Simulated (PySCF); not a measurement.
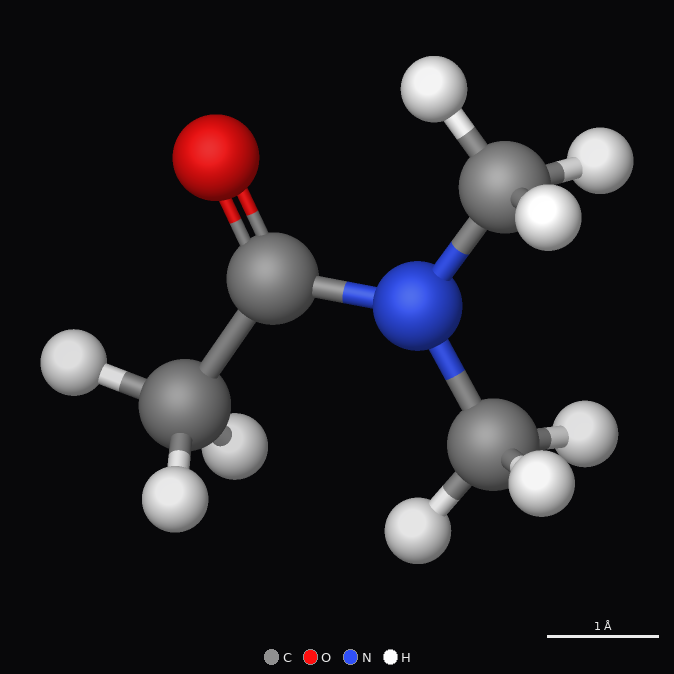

A ball-and-stick model of a molecule. Multiple sticks mark multiple bonds (one Kekulé form).

The computed structure is the end point of a PBE0-D3(BJ)/def2-SVP optimisation. No frequency run is at hand to confirm it as a minimum.

**Which formula does it have?**

C4H9NO, 15 atoms: 4 carbon, 9 hydrogen, 1 nitrogen and 1 oxygen.

**Give a SMILES string for it.**

CC(=O)N(C)C

**Name functional groups in it.**

Among them: amide.

**How many bonds of each kind are drawn?**

9 C–H, 3 C–N, 1 C–C, 1 C–O.

The parts below concern this one geometry. Atoms keep their numbers from picture to picture.

### Electronic properties

No frequency run is at hand to confirm it as a minimum. Method: PBE0/pcSseg-1, gas phase (PySCF 2.14.0).

**What is the dipole moment?**

3.87 D.

**What is the HOMO energy (Kohn–Sham orbital)?**

−6.87 eV.

**Give the LUMO energy (Kohn–Sham orbital) at this level.**

0.88 eV.

### NMR shielding

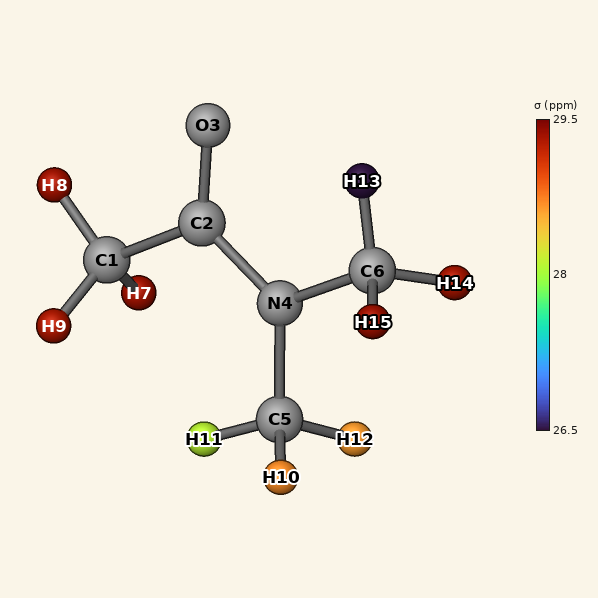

Atoms are coloured by their isotropic NMR shieldings (H only, the others grey). No frequency run is at hand to confirm it as a minimum. Level of theory: GIAO PBE0/pcSseg-1 NMR shielding, non-relativistic, gas phase (PySCF 2.14.0).

Give the isotropic NMR shieldings of the H atoms atom by atom.

```tsv
atom	σ (ppm)
H7	29.33
H8	29.33
H9	29.28
H10	28.68
H11	28.11
H12	28.62
H13	26.52
H14	29.30
H15	29.34
```

### Quadrupole coupling

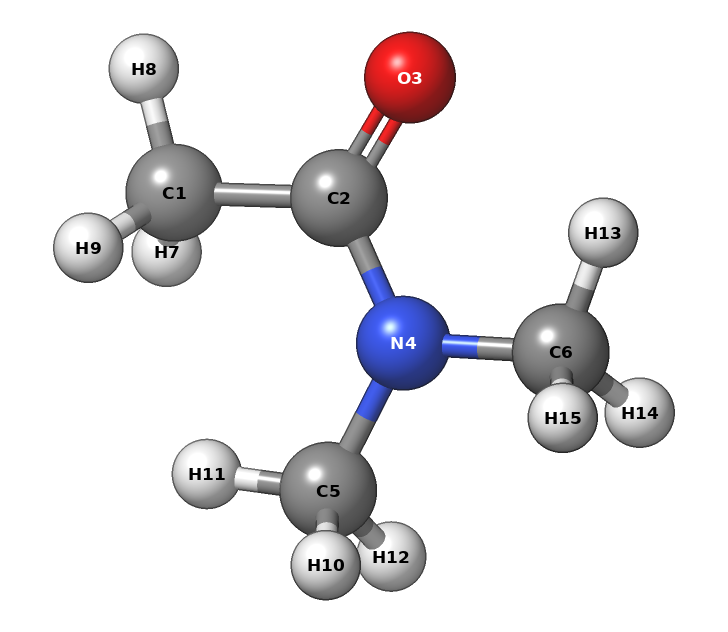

No frequency run is at hand to confirm it as a minimum. Electric field gradients from the ground-state density, PBE0/pcSseg-1 (PySCF 2.14.0), non-relativistic apart from any core potentials.

Give the largest field-gradient component, the quadrupole coupling constant and the asymmetry for 17O at O3 (Q = −25.6 mb), 14N at N4 (Q = 20.44 mb), 2H at H7 (Q = 2.86 mb), 2H at H8 (Q = 2.86 mb).

```csv
atom,V_zz (a.u.),e²qQ/h (MHz),η
O3,−1.630,9.80,0.04
N4,−1.070,−5.14,0.08
H7,0.291,0.196,0.02
H8,0.296,0.199,0.01
```

Wall times with 15 atoms in the input: PBE0/pcSseg-1 NMR shielding, 16 s; PBE0-D3(BJ)/def2-SVP geometry optimisation, 56 s. They ran on one thread (processor not recorded). Each time covers all that its run computed.
